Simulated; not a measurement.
A series of calculations on C3H11Al

## 1. Relaxation

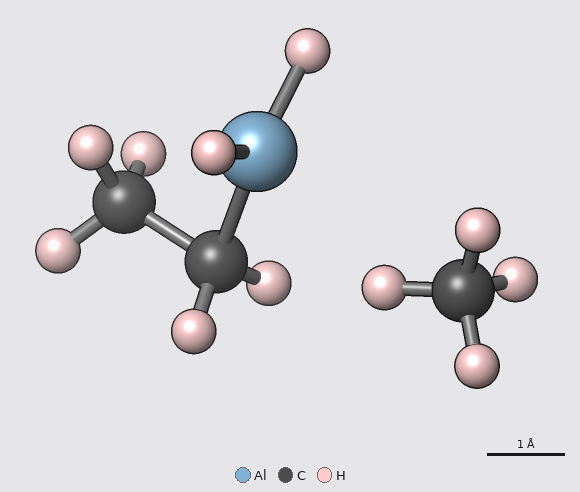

Starting structure of C3H11Al. The picture is a ball-and-stick view, seen from a free direction.

The run was meant to prepare an end point of a later path (reaction) calculation, from a guessed geometry; whether the relaxed structure still is that end point isn't judged here.

Theory: RKS LDA/def2-SVP.

Input
```yaml
crystal:
  periodic: [false, false, false]
  atoms:
    - { symbol: Al, position_ang: [-0.883671, 0.54805, -0.731271] }
    - { symbol: C, position_ang: [0.266111, -0.980186, -0.310283] }
    - { symbol: C, position_ang: [0.249318, -1.478476, -1.757338] }
    - { symbol: H, position_ang: [-2.469487, 0.365916, -0.585078] }
    - { symbol: H, position_ang: [-0.264111, 1.78469, -1.542286] }
    - { symbol: H, position_ang: [0.263473, 0.600658, 1.466467] }
    - { symbol: C, position_ang: [0.267652, 1.412358, 2.202281] }
    - { symbol: H, position_ang: [-0.225538, -1.693501, 0.384966] }
    - { symbol: H, position_ang: [1.292583, -0.781478, 0.049728] }
    - { symbol: H, position_ang: [0.31998, -2.58725, -1.857655] }
    - { symbol: H, position_ang: [-0.699938, -1.223614, -2.319636] }
    - { symbol: H, position_ang: [1.069574, -1.032776, -2.361115] }
    - { symbol: H, position_ang: [1.276648, 1.876029, 2.219703] }
    - { symbol: H, position_ang: [-0.483886, 2.19097, 1.940916] }
    - { symbol: H, position_ang: [0.021192, 0.998612, 3.200803] }
basis:
  gaussian: { orbitals: def2-SVP }
hamiltonian:
  xc: lda
relax:
  f_tol: 0.03
  max_steps: 50
```

Command:
```bash
dft run input.yaml --threads 2 --pin off --max-ram 3072MiB --backend cpu --events-out ev --progress --plain --runs-dir out
```

Q: Predict the outcome.

A: The largest move after the best rigid fit is that of H5, 0.90 Å. Largest moves by element: H 0.90 Å, Al 0.56 Å, C 0.24 Å. Among the contacts that change: Al1–H14 3.162 → 2.163 Å, Al1–C7 3.268 → 2.574 Å, Al1–H6 2.480 → 2.250 Å, H6–C7 1.096 → 1.115 Å. Among the angles between lasting bonds that change: Al1–C2–C3 92.5° → 111.4°, Al1–C2–H9 118.3° → 109.9°, H6–C7–H14 111.0° → 114.5°. Among other motions, groups turn about C2–C3 by about 25°. The energy falls by 6.04 kcal/mol in 16 accepted moves (17 points after the start). The largest force component goes from 0.59 to 0.023 eV/Å. The line search rejected the trial step at point 7 of the run, counted from 0. Cost: 45 s on 2 threads of Intel(R) Xeon(R) Platinum 8175M CPU @ 2.50GHz (Skylake/Cascade Lake) (shared host), peak memory 0.16 GiB.

Step by step:

```csv
step,"E − E(0), kcal/mol","largest force component, eV/Å",note
0,0.00,0.5854,
1,-0.84,0.2001,
2,-1.93,0.2715,
3,-3.27,0.2848,
4,-4.48,0.2968,
5,-4.54,0.4762,
6,-5.27,0.3861,
7,-4.79,0.7107,rejected
8,-5.78,0.0686,
9,-5.84,0.1667,
10,-5.92,0.0580,
11,-5.97,0.0437,
12,-5.98,0.1230,
13,-6.00,0.0680,
14,-6.02,0.0106,
15,-6.03,0.0302,
16,-6.04,0.0441,
17,-6.04,0.0234,
```

Final geometry:

```xyz
15

Al   -0.5025    0.7843   -0.3888
C     0.2972   -1.0081   -0.4502
C     0.1186   -1.6492   -1.8207
H    -2.0991    0.9217   -0.2176
H     0.3141    2.0633   -0.9177
H     0.7390    0.6728    1.4846
C     0.0969    1.3961    2.0387
H    -0.1677   -1.6466    0.3371
H     1.3816   -0.9484   -0.1935
H     0.5496   -2.6746   -1.8801
H    -0.9550   -1.7443   -2.1013
H     0.6068   -1.0574   -2.6279
H     0.6193    2.3691    2.1062
H    -0.9152    1.5573    1.5884
H    -0.0838    0.9639    3.0430
```

The end point in the same view:

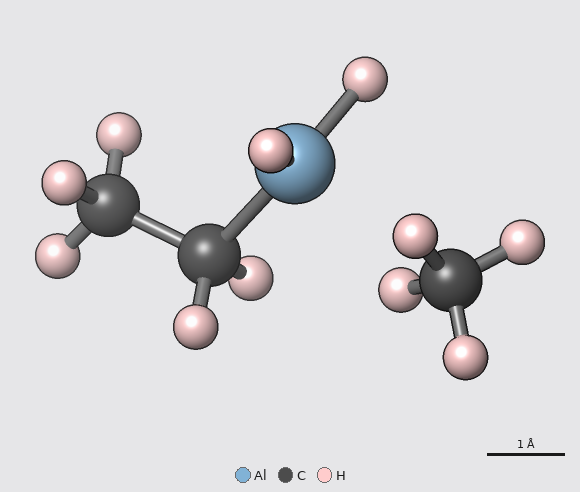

Limits of the set-up: the start holds two separate molecules, 2.2 Å apart at their closest, whose relative position is a soft coordinate and is computed without a dispersion correction.

## 2. Relaxation

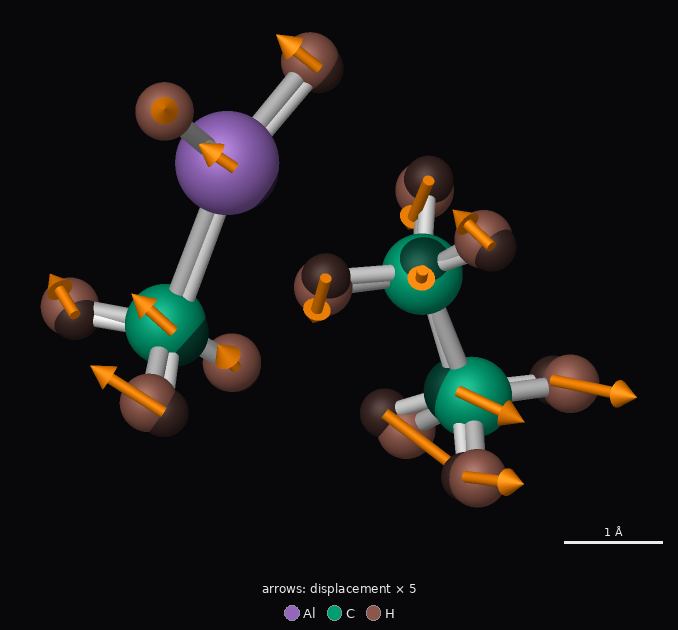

This is a relaxation of C$_{3}$H$_{11}$Al. The starting structure is drawn faded, the final one solid; orange arrows show the displacements, 5 times their true length. The two geometries are superimposed by the best rigid fit.

A ball-and-stick model, seen at a tilt.

The run was meant to prepare an end point of a later path (reaction) calculation, from a guessed geometry; whether the relaxed structure still is that end point isn't judged here.

Level of theory: RKS LDA/def2-SVP.

Input
```yaml
crystal:
  periodic: [false, false, false]
  atoms:
    - { symbol: Al, position_ang: [-0.960076, 1.219229, -0.46672] }
    - { symbol: C, position_ang: [0.640338, -1.549486, 0.249959] }
    - { symbol: C, position_ang: [0.239931, -0.925115, -1.060074] }
    - { symbol: H, position_ang: [-2.46062, 0.632081, -0.489856] }
    - { symbol: H, position_ang: [-0.447415, 2.027007, -1.759204] }
    - { symbol: H, position_ang: [0.494344, -0.851928, 1.076196] }
    - { symbol: C, position_ang: [-0.041185, 1.452887, 1.253326] }
    - { symbol: H, position_ang: [0.05042, -2.465505, 0.462748] }
    - { symbol: H, position_ang: [1.711486, -1.841488, 0.241493] }
    - { symbol: H, position_ang: [0.426182, -1.572324, -1.944412] }
    - { symbol: H, position_ang: [-0.872866, -0.759922, -1.118557] }
    - { symbol: H, position_ang: [0.802043, 0.014852, -1.281122] }
    - { symbol: H, position_ang: [1.063899, 1.35328, 1.179342] }
    - { symbol: H, position_ang: [-0.238547, 2.492559, 1.60463] }
    - { symbol: H, position_ang: [-0.408033, 0.773872, 2.052451] }
basis:
  gaussian: { orbitals: def2-SVP }
hamiltonian:
  xc: lda
relax:
  f_tol: 0.03
  max_steps: 50
output:
  orbitals: {}
```

Run as
```bash
dft run input.yaml --threads 2 --pin off --max-ram 3072MiB --backend cpu --events-out ev --progress --plain --runs-dir out
```

**Which element moves most?**

Hydrogen: up to 0.28 Å, against 0.16 Å for carbon.

**Describe the change and its energy.**

After 5 geometry steps the energy has fallen by 0.046 eV. The largest force component goes from 0.59 to 0.014 eV/Å. The atom that moves furthest after the best rigid fit is H6 (0.28 Å). By element the largest moves are H 0.28 Å, C 0.16 Å, Al 0.10 Å. Near-neighbour distances that change, for instance: Al1–C3 2.528 → 2.577 Å, C2–H6 1.091 → 1.111 Å, Al1–C7 1.964 → 1.951 Å. Cost: 17 s on 2 threads of Intel(R) Xeon(R) Platinum 8175M CPU @ 2.50GHz (Skylake/Cascade Lake), on a shared host, peak memory 0.16 GiB.

## 3. Path

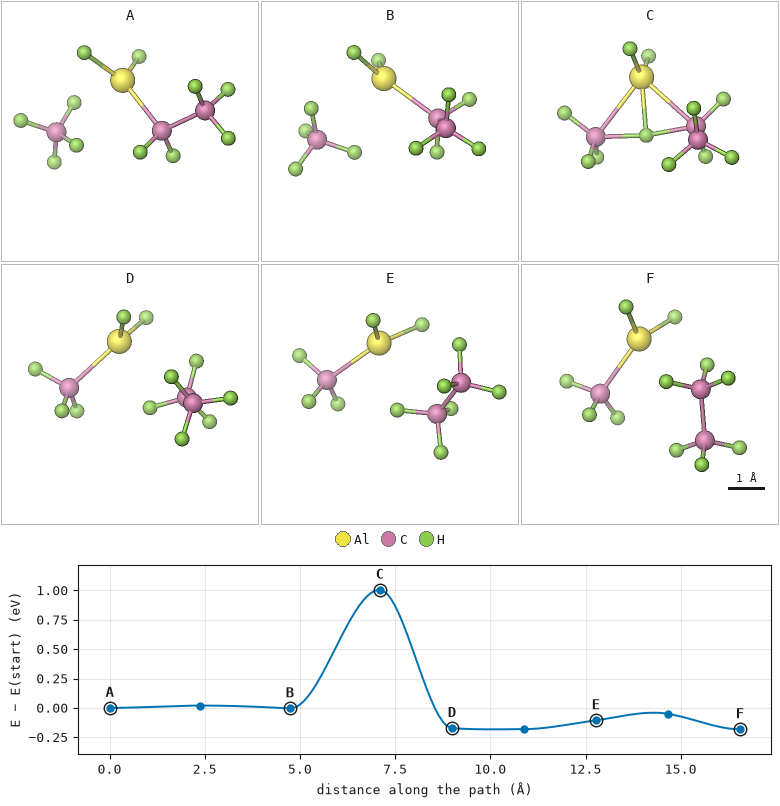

NEB run on C$_{3}$H$_{11}$Al. Images are numbered from 0 (start) to 8 (end). Frames A to F are images 0, 2, 3, 4, 6, 8. The picture is a ball-and-stick view, seen at a tilt.

Method: RKS LDA/def2-SVP. Settings: 7 movable images; climbing image; force threshold 0.05 eV/Å; iteration limit 60; starting path through a guess of the saddle point.

Describe the mechanism and the energy profile.

Forward barrier 1.00 eV, backward barrier 1.19 eV, with image 3 at the top; the reaction energy is −0.18 eV. The path has more than one stage, and so few images may leave a stage unresolved. Breaking: Al–C (1.96 → 3.51 Å), C–H (1.11 → 2.74 Å). Forming: Al–C (2.57 → 1.95 Å), C–H (2.60 → 1.11 Å). The band converged in 35 iterations. The largest component of the band force went from 7.5 to 0.041 eV/Å. The climbing image converged on the top of the path. Its vibrational analysis gives one imaginary mode (1194i cm⁻¹), as a transition state must have.

The run took 9 min on 2 threads of Intel(R) Xeon(R) Platinum 8175M CPU @ 2.50GHz (Skylake/Cascade Lake), with other jobs on the host, peak memory 0.17 GiB.
